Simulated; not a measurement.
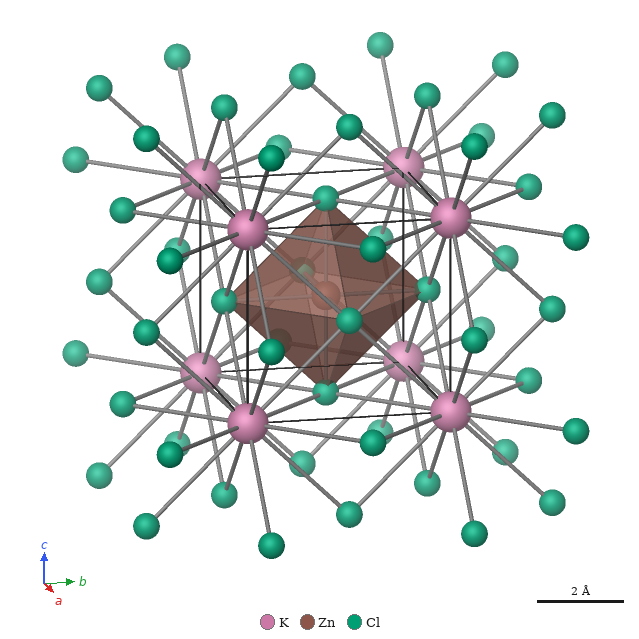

View slightly off an axis, drawn as a polyhedral model. The wireframe shows the conventional unit cell. A few atoms beyond the faces are included.

KZnCl3, space group P4/mmm (No. 123), a = 4.900 Å, b = 4.900 Å, c = 4.704 Å, α = 90.00°, β = 90.00°, γ = 90.00°. The structure comes from a structure type filled with these elements by a generator (whether the compound takes this form wasn't checked). The cell was then strained or its atoms displaced on purpose. It was the input of a calculation with the program.

This one geometry was computed with an electronic-structure code (DFT, plane waves, PAW) at three levels of theory: HSE06, r2SCAN and PBE. It was relaxed with r2SCAN and then strained.

Q: Which level gives the highest pressure at this volume, and what does that say about its equilibrium volume?

A: Highest: PBE (3.6 GPa), which points to the largest equilibrium volume. Lowest, with the smallest volume: r2SCAN (2.1 GPa). Levels within 0.5 GPa of each other can't be told apart.

Q: How does the band gap change with the level of theory?

A: PBE: a gap of 1.65 eV, indirect; r2SCAN: a gap of 2.31 eV, indirect; HSE06: a gap of 3.19 eV, indirect.

Q: Collect the results in a table.

A:
| level | cutoff (eV) | k-mesh of the run's cell | gap (eV) | pressure (GPa) |
| --- | --- | --- | --- | --- |
| HSE06 | 420 | 4×4×4 | 3.19 | 2.9 |
| r2SCAN | 500 | 6×6×6 | 2.31 | 2.1 |
| PBE | 420 | 6×6×6 | 1.65 | 3.6 |

Gaps are taken on the k-mesh, the band path or extra points of each run.

Wall-clock times with 5 atoms in the input: PBE single point, 12 s; r2SCAN single point, 25 s; HSE06 single point, 5 min. They ran on 2 threads (processor not recorded). Each time covers all that its run computed. The program was a development build.
